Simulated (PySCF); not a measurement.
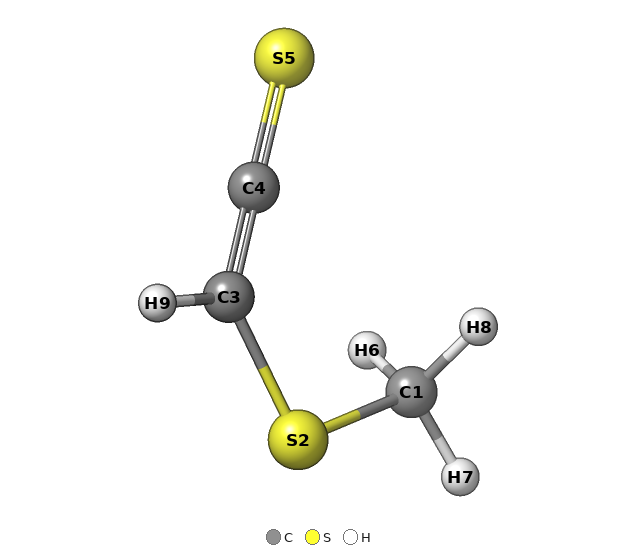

Computed geometry: PBE0-D3(BJ)/def2-SVP optimisation. No frequency run is at hand to confirm it as a minimum. Electric field gradients from the ground-state density, PBE0/pcSseg-1 (PySCF 2.14.0), non-relativistic apart from any core potentials.

Give the largest field-gradient component, the quadrupole coupling constant and the asymmetry for 33S at S2 (Q = −67.81 mb), 33S at S5 (Q = −67.81 mb), 2H at H6 (Q = 2.86 mb), 2H at H7 (Q = 2.86 mb).

| atom | V_zz (a.u.) | e²qQ/h (MHz) | η |
| --- | --- | --- | --- |
| S2 | −3.075 | 49.0 | 0.66 |
| S5 | −2.344 | 37.3 | 0.06 |
| H6 | 0.288 | 0.193 | 0.04 |
| H7 | 0.293 | 0.197 | 0.06 |

Cost: the PBE0/pcSseg-1 NMR shielding run behind this (9 atoms in its input) took 7.7 s (wall time) on one thread (processor not recorded).
